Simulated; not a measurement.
# TiO2 monolayer (1T): modes against biaxial strain in the plane of the sheet, part 2 of 2

Wanted: the shifts of the zone-centre modes of TiO2 monolayer (1T) with strain.

DFT PBE, scalar-relativistic, plane waves, PAW; PAW set soft_1.

So far, highest optical mode at the zone centre (no LO-TO term) (cm⁻¹): step 5 (modes at rest) 618.

## 6. A member of the series: biaxial strain of +5 % in the plane of the sheet

The cell takes a biaxial strain of +5 % in the plane of the sheet. The cell is held, and the atoms relax in it.

Contents of input.yaml:

```yaml
crystal:
  lattice:
    - [3.1387363954, 0.0, 0.0]
    - [-1.5693681977, 2.7182254542, 0.0]
    - [0.0, 0.0, 28.308]
  atoms:
    - { symbol: Ti, position: [0.0, 0.0, 0.3532570298] }
    - { symbol: O, position: [0.3333333333, 0.6666666667, 0.3856014044] }
    - { symbol: O, position: [0.6666666667, 0.3333333333, 0.3209126552] }
  periodic: [true, true, false]
kpoints:
  mp_grid: { grid: [9, 9, 1] }
hamiltonian:
  xc: pbe
  pseudopotentials: { kind: paw, paw: { folder: soft_1 } }
scf:
  occupations: { method: fixed }
output:
  forces: true
  stress: true
  eigenvalues: true
relax:
  adjacent_minimum: "off"
  f_tol: 0.001
  max_steps: 60
```

On the command line:

```
dft run input.yaml --threads 4 --pin off --max-ram 16384MiB --backend cpu --events-out ev --progress --plain --runs-dir out
```

Numbers of over 12 decimals in the logs are rounded to 6 here.

What it wrote:

```text
[...]
--- Relaxed structure (4 steps of the walk, 4 accepted, 0 SCFs on fresh bases) ---
  F+E_penalty+E_count = -3638.10675351 eV   max|allowed force component| = 1.772e-4 eV/Å
  cell:  # Å, volume = 241.5180 Å³
    - [3.138736, 0.0, 0.0]
    - [-1.569368, 2.718225, 0.0]
    - [0.0, 0.0, 28.308]
  atoms:
    - { symbol: Ti, position: [0, 0, 0.353257] }
    - { symbol: O, position: [0.333333, 0.666667, 0.385165] }
    - { symbol: O, position: [0.666667, 0.333333, 0.321349] }
[key lines of the parts left out:]
SCF converged after 4 iterations
Free energy (F): -3638.106754 eV
Fermi energy:    -7.913169 eV
P = ½ c Tr σ = -8.1873 N/m
```

Run time: 4.2 s. Hardware: 4 threads of Arm Neoverse V1, shared host; peak memory 0.5 GiB; 15 s of CPU time.

Relaxation path:

```csv
step,energy less that of the first step (eV),largest force component (eV/Å)
1,0.0000,0.2021
2,-0.0025,0.0130
3,-0.0025,0.0001
4,-0.0025,0.0002
```

Forces are held to the 12 operations that the run works with; a distortion that breaks them can't arise in this run.

The atoms that moved most (Å):

```csv
atom,dx,dy,dz,length
O3,0.000,0.000,0.012,0.012
O2,0.000,0.000,-0.012,0.012
```

Final coordinates:

```
Ti O
1.0
     3.13874    0.00000    0.00000
    -1.56937    2.71823    0.00000
     0.00000    0.00000   28.30800
Ti O
1 2
Direct
  0.00000 0.00000 0.35326
  0.33333 0.66667 0.38517
  0.66667 0.33333 0.32135
```

This step gave:

```yaml
gap_on_the_k_mesh: 2.349 eV
area_per_atom: 2.844 Å²
```

The largest force component left is 0.18 meV/Å.

## 7. Zone-centre modes of the member: biaxial strain of +5 % in the plane of the sheet

The zone-centre modes follow for biaxial strain of +5 % in the plane of the sheet.

input.yaml, the sections that differ from step 6:

```yaml
crystal:
  lattice:
    - [3.1387363954, 0.0, 0.0]
    - [-1.5693681977, 2.7182254542, 0.0]
    - [0.0, 0.0, 28.308]
  atoms:
    - { symbol: Ti, position: [0.0, 0.0, 0.3532570298] }
    - { symbol: O, position: [0.3333333333, 0.6666666667, 0.3851653362] }
    - { symbol: O, position: [0.6666666667, 0.3333333333, 0.3213487234] }
  periodic: [true, true, false]
output:
  eigenvalues: true
phonons:
  method: dfpt
# kpoints, hamiltonian, scf: as in step 6
# relax: removed
```

What it wrote:

```text
[...]
Crystal: 3 atoms, lattice volume = 241.518 Å³
Basis set: ecut = 420 eV, 4679 PW (Γ), exchange–correlation on 48×48×384 points (8 copies of the dense FFT grid, shifted against one another)
Bands: 16, of which v1, the nominal top of the filled ones, is band 12 counted from 1 (11 counted from 0)
Symmetry: 12 space group operations
k-points: 25 of 81 (irreducible under 2 space group operations, time reversal used)
[...]
SCF iter   1: F=—  HF=-3643.136406 eV  |F-HF|=—  |Δ(HF+E_count)|=         —  Δρ=8.89e-2  dr2=2.09e1  ethr=3.10e-3  ⟨swp⟩=6.4  Hψ=2308  notcnv=0  defer=45
[...]
SCF iter  15: F=-3638.106754 eV  HF=-3638.106754 eV  |F-HF|=2.41e-11  |Δ(HF+E_count)|=   2.31e-9  Δρ=2.54e-7  dr2=7.39e-11  ethr=1.00e-12  ⟨swp⟩=14.6  Hψ=4238  notcnv=0
SCF 1 converged in 15 iterations: F = -3638.106754 eV  dr2 = 7.39e-11
[...]
SCF converged after 15 iterations
Free energy (F): -3638.106754 eV
[...]
Internal energy: -3638.106754 eV  (E = F + TS)
E sigma→0 (E₀):  -3638.106754 eV
Fermi energy:    -7.913166 eV
[...]
--- Band table (eV; the first three rows and the last of 25) ---
  k-point 0: bands = [... 8 lower, -11.1513, -8.5047, -8.2031, -8.2031, -5.5641, -5.5641, -3.9856, -1.5161]
  k-point 1: bands = [... 8 lower, -11.0297, -8.7349, -8.4386, -8.2982, -5.3787, -5.3297, -4.0453, -1.9091]
  k-point 2: bands = [... 8 lower, -10.8036, -9.5625, -8.8907, -7.9970, -5.1063, -4.9336, -4.2843, -2.5103]
  k-point 24: bands = [... 8 lower, -10.5935, -9.5661, -9.4587, -8.1008, -5.0401, -4.7743, -4.4691, -2.5824]
[...]
ASR residual: 2.905e-4 → 0.000e0 eV/Å²; symmetrization residual: 5.886e-6 eV/Å²
[...]
ASR residual per site (eV/Å²): 1.37e-4 2.90e-4 2.90e-4
  Γ frequencies (cm⁻¹): -219.58 -219.58 0.00 0.00 0.00 447.54 447.54 529.08 553.90
[...]
```

It took 20 s on 4 threads; peak memory 0.8 GiB; 74 s of CPU time.

Numbers from this step:

- sum-rule residual before enforcement: 2.90e-4 eV/Å²
- highest optical mode at the zone centre (no LO-TO term): 553.9 cm⁻¹
- lowest optical zone-centre mode: -219.6 cm⁻¹

Without the LO-TO term. Patterns of degenerate modes are one choice out of their space. Modes at Γ, with each element's share of the kinetic energy (negative means imaginary):

```csv
mode,frequency (cm⁻¹),symmetry,Ti %,O %
1,-219.6,Eu,40,60
2,-219.6,Eu,40,60
3,0.0,acoustic,60,40
4,0.0,acoustic,60,40
5,0.0,acoustic,60,40
6,447.5,Eg,0,100
7,447.5,Eg,0,100
8,529.1,A1g,0,100
9,553.9,A2u,40,60
```

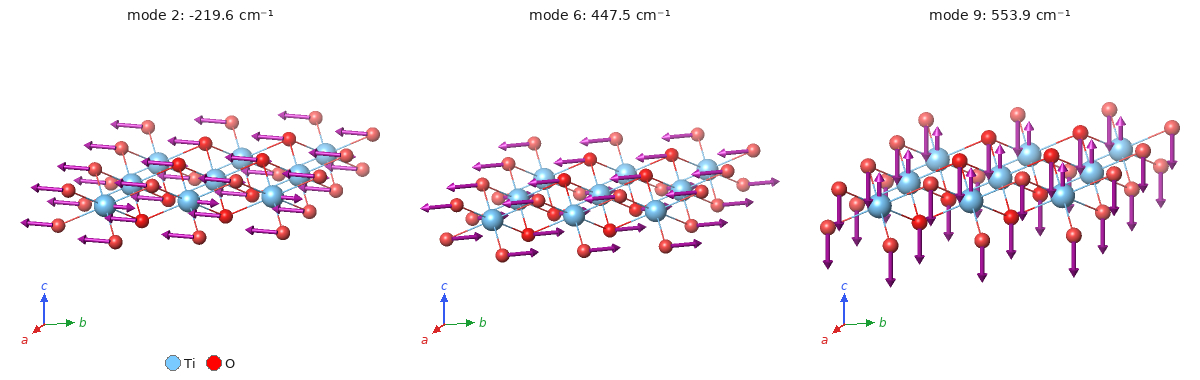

Displacement patterns of modes 2, 6 and 9 at Γ; arrows are exaggerated. 2×2×1 cells are drawn. Some periodic images of atoms are drawn too.

The lowest optical mode is imaginary, 219.6i cm⁻¹, so the energy falls along it, and the highest lies at 553.9 cm⁻¹.

For the highest optical mode at the zone centre (no LO-TO term), step 5 gave 618 cm⁻¹; this run, with strain 5 %, gives 554 cm⁻¹ (-10 %).

## 8. A member of the series: biaxial strain of -3 % in the plane of the sheet

The cell takes a biaxial strain of -3 % in the plane of the sheet. The cell is held, and the atoms relax in it.

input.yaml, the sections that differ from step 7:

```yaml
crystal:
  lattice:
    - [2.8995945746, 0.0, 0.0]
    - [-1.4497972873, 2.5111225623, 0.0]
    - [0.0, 0.0, 28.308]
  atoms:
    - { symbol: Ti, position: [0.0, 0.0, 0.3532570298] }
    - { symbol: O, position: [0.3333333333, 0.6666666667, 0.3882265024] }
    - { symbol: O, position: [0.6666666667, 0.3333333333, 0.3182875572] }
  periodic: [true, true, false]
output:
  forces: true
  stress: true
  eigenvalues: true
relax:
  adjacent_minimum: "off"
  f_tol: 0.001
  max_steps: 60
# kpoints, hamiltonian, scf: as in step 7
# phonons: removed
```

What it wrote:

```text
[...]
Crystal: 3 atoms, lattice volume = 206.117 Å³
Basis set: ecut = 420 eV, 4019 PW (Γ), exchange–correlation on 40×40×384 points (8 copies of the dense FFT grid, shifted against one another)
Bands: 16, of which v1, the nominal top of the filled ones, is band 12 counted from 1 (11 counted from 0)
Symmetry: 12 space group operations
[...]
--- Relaxed structure (4 steps of the walk, 4 accepted, 0 SCFs on fresh bases) ---
  F+E_penalty+E_count = -3638.23249900 eV   max|allowed force component| = 5.455e-5 eV/Å
  cell:  # Å, volume = 206.1173 Å³
    - [2.899595, 0.0, 0.0]
    - [-1.449797, 2.511123, 0.0]
    - [0.0, 0.0, 28.308]
  atoms:
    - { symbol: Ti, position: [0, 0, 0.353257] }
    - { symbol: O, position: [0.333333, 0.666667, 0.388670] }
    - { symbol: O, position: [0.666667, 0.333333, 0.317844] }
[key lines of the parts left out:]
SCF converged after 4 iterations
Free energy (F): -3638.232499 eV
Fermi energy:    -8.561890 eV
P = ½ c Tr σ = 6.8481 N/m
```

Run time: 3.7 s. Hardware: 4 threads; peak memory 0.45 GiB.

Step by step:

```csv
step,energy less that of the first step (eV),largest force component (eV/Å)
1,0.0000,0.2733
2,-0.0032,0.0651
3,-0.0034,0.0001
4,-0.0034,0.0001
```

The run keeps the 12 symmetry operations that it works with, so distortions that break them were not tested.

The atoms that moved most (Å):

```csv
atom,dx,dy,dz,length
O3,0.000,0.000,-0.013,0.013
O2,0.000,0.000,0.013,0.013
```

Final coordinates:

```cif
data_structure
_symmetry_space_group_name_H-M 'P 1'
_symmetry_Int_Tables_number 1
_cell_length_a 2.8996
_cell_length_b 2.8996
_cell_length_c 28.3080
_cell_angle_alpha 90.000
_cell_angle_beta 90.000
_cell_angle_gamma 120.000
_cell_volume 206.12
loop_
_atom_site_label
_atom_site_type_symbol
_atom_site_fract_x
_atom_site_fract_y
_atom_site_fract_z
_atom_site_occupancy
Ti1 Ti 0.00000 0.00000 0.35326 1
O2 O 0.33333 0.66667 0.38867 1
O3 O 0.66667 0.33333 0.31784 1
```

Numbers from this step:

| Item | Value |
| --- | --- |
| gap on the k-mesh | 2.998 eV |
| area per atom | 2.427 Å² |

The largest force component left is 0.055 meV/Å.

## 9. Zone-centre modes of the member: biaxial strain of -3 % in the plane of the sheet

The zone-centre modes follow for biaxial strain of -3 % in the plane of the sheet.

input.yaml, the sections that differ from step 8:

```yaml
crystal:
  lattice:
    - [2.8995945746, 0.0, 0.0]
    - [-1.4497972873, 2.5111225623, 0.0]
    - [0.0, 0.0, 28.308]
  atoms:
    - { symbol: Ti, position: [0.0, 0.0, 0.3532570298] }
    - { symbol: O, position: [0.3333333333, 0.6666666667, 0.3886704776] }
    - { symbol: O, position: [0.6666666667, 0.3333333333, 0.317843582] }
  periodic: [true, true, false]
output:
  eigenvalues: true
phonons:
  method: dfpt
# kpoints, hamiltonian, scf: as in step 8
# relax: removed
```

What it wrote:

```text
[...]
Crystal: 3 atoms, lattice volume = 206.117 Å³
Basis set: ecut = 420 eV, 4019 PW (Γ), exchange–correlation on 40×40×384 points (8 copies of the dense FFT grid, shifted against one another)
Bands: 16, of which v1, the nominal top of the filled ones, is band 12 counted from 1 (11 counted from 0)
Symmetry: 12 space group operations
[...]
k-point 2: bands = [... 8 lower, -11.5785, -10.4400, -9.3111, -8.5619, -5.3048, -4.7314, -4.0053, -2.1692]
  k-point 24: bands = [... 8 lower, -10.9583, -10.3641, -10.3308, -8.8806, -4.9234, -4.5040, -4.2124, -1.8519]
[...]
ASR residual: 3.443e-5 → 0.000e0 eV/Å²; symmetrization residual: 5.446e-6 eV/Å²
[...]
ASR residual per site (eV/Å²): 3.38e-5 2.95e-5 3.44e-5
  Γ frequencies (cm⁻¹): 0.00 0.00 0.00 214.83 214.83 497.15 497.15 604.92 659.98
[...]
[key lines of the parts left out:]
SCF converged after 15 iterations
Free energy (F): -3638.232499 eV
Fermi energy:    -8.561883 eV
```

Wall time 17 s (4 threads); peak memory 0.7 GiB; 65 s of CPU time.

This step gave:

| Property | Result |
| --- | --- |
| sum-rule residual before enforcement | 3.44e-5 eV/Å² |
| highest optical mode at the zone centre (no LO-TO term) | 660.0 cm⁻¹ |
| lowest optical zone-centre mode | 214.8 cm⁻¹ |

Without the LO-TO term. Patterns of degenerate modes are one choice out of their space. Modes at Γ, with each element's share of the kinetic energy:

```csv
mode,frequency (cm⁻¹),symmetry,Ti %,O %
1,0.0,acoustic,60,40
2,0.0,acoustic,60,40
3,0.0,acoustic,60,40
4,214.8,Eu,40,60
5,214.8,Eu,40,60
6,497.1,Eg,0,100
7,497.1,Eg,0,100
8,604.9,A1g,0,100
9,660.0,A2u,40,60
```

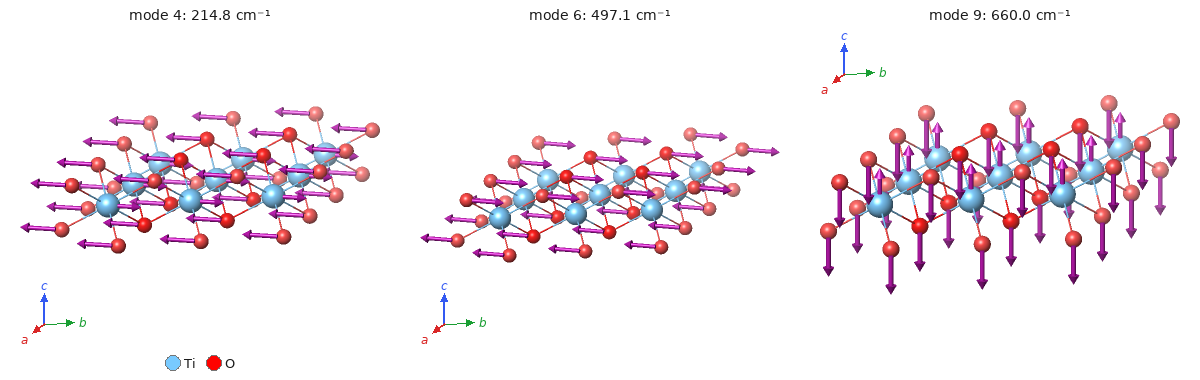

Displacement patterns of modes 4, 6 and 9 at Γ; arrows are exaggerated. 2×2×1 cells are drawn. Some periodic images of atoms are drawn too.

The lowest optical mode is real, 215 cm⁻¹, and the highest lies at 660.0 cm⁻¹.

For the highest optical mode at the zone centre (no LO-TO term), step 5 gave 618 cm⁻¹; this run, with strain -3 %, gives 660 cm⁻¹ (+7 %).

## 10. All members side by side

The members are set side by side, also those not shown above.

Energies are extrapolated to zero smearing, and E0 is that at rest; imaginary frequencies occur in the series; the cell is clamped and the atoms are relaxed. State of the crystal along the series:

```csv
strain (%),E - E0 (meV/atom),gap on mesh (eV)
-3,31.06,2.998
-2,13.52,2.919
-1,3.29,2.84
0,0,2.752
1,3.163,2.666
2,12.43,2.583
3,27.4,2.502
4,47.7,2.424
5,72.98,2.349
```

Optical modes are counted from below at rest and tracked from member to member by their patterns, and modes that stay within 0.3 cm⁻¹ of each other stand once; labels, where given, are those at rest; imaginary frequencies occur in the series; the cell is clamped and the atoms are relaxed. Optical modes along the series:

```csv
strain (%),optical mode 1 Eu (cm⁻¹),optical mode 2 Eg (cm⁻¹),optical mode 3 A1g (cm⁻¹),optical mode 4 A2u (cm⁻¹)
-3,214.8,497.1,604.9,660
-2,188.2,491.9,595.8,645.6
-1,155.1,486.4,586.6,631.4
0,110.9,480.4,577.3,617.6
1,16.33,474.3,567.9,604.1
2,-109.1,467.8,558.4,591
3,-155.3,461.2,548.7,578.2
4,-190.4,454.4,539,565.9
5,-219.6,447.5,529.1,553.9
```

Value and slope at zero strain of a cubic (a lower polynomial where under five rows exist) through the rows within 2 % of rest. Slopes at rest:

```csv
mode,frequency (cm⁻¹),shift per percent of strain (cm⁻¹)
optical mode 2 Eg,480.4,-6.06
optical mode 3 A1g,577.3,-9.36
optical mode 4 A2u,617.6,-13.66
```

## 11. What came out

- members: 9
- highest optical mode at the zone centre (no LO-TO term), at rest: 617.6 cm⁻¹
- optical mode 2 Eg, shift per percent: -6.06 cm⁻¹
- optical mode 3 A1g, shift per percent: -9.36 cm⁻¹
- optical mode 4 A2u, shift per percent: -13.66 cm⁻¹

The fastest shift in the table of slopes is -13.7 cm⁻¹ for each percent (optical mode 4 A2u). A mode is imaginary at strain (%) 2, 3, 4 and 5, where this structure is not a minimum. These are harmonic frequencies at zero temperature: anharmonic shifts, linewidths and thermal expansion are left out. The starting cell was built on a prototype and not taken from a measurement. Only the zone centre was solved, so an instability at another wavevector cannot show here. In a sheet the LO-TO splitting vanishes at the zone centre, so no such term is missing here.

[Logs are printed without paths, hosts, clocks, repeated set-up lines and the standing remarks that a program may print on its own settings, such as how far it seeks lower states.]

[Hosts, paths, dates, database ids (printed as entryN), source tags and the programs' standing remarks are cut or masked in the printed files.]
